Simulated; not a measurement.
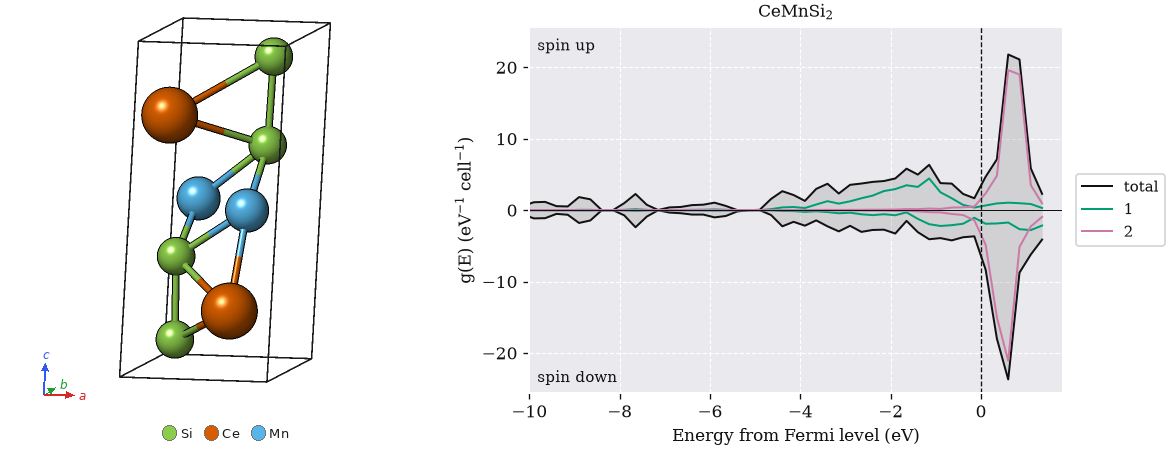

Density of states, beside the structure. Energies are counted from the Fermi level. The partial curves are projected on Löwdin-orthogonalised atomic shells. Spin-down states are drawn negative.

Calculation on CeMnSi₂, space group P1, 8 atoms in the cell.

Computed with an electronic-structure code: DFT with PBE, PAW plane waves, spin-polarised, 5×2×5 k mesh, 420 eV cutoff.

Assign each number in the legend. The candidates: Ce 4f, Mn 3d.

Answer. 1 is Mn 3d; 2 is Ce 4f.

What is the density of states at the Fermi level?

Answer. It is a metal. The density of states at the Fermi level isn't well fixed here: it changes fast, and within 0.3 eV it runs from 5.3 to 23 per eV and cell.

The run may have settled in a state above the lowest, so this need not be the ground state.

The run behind this (8 atoms in its input) took 2.1 min on one thread (processor not recorded). The program was a development build.
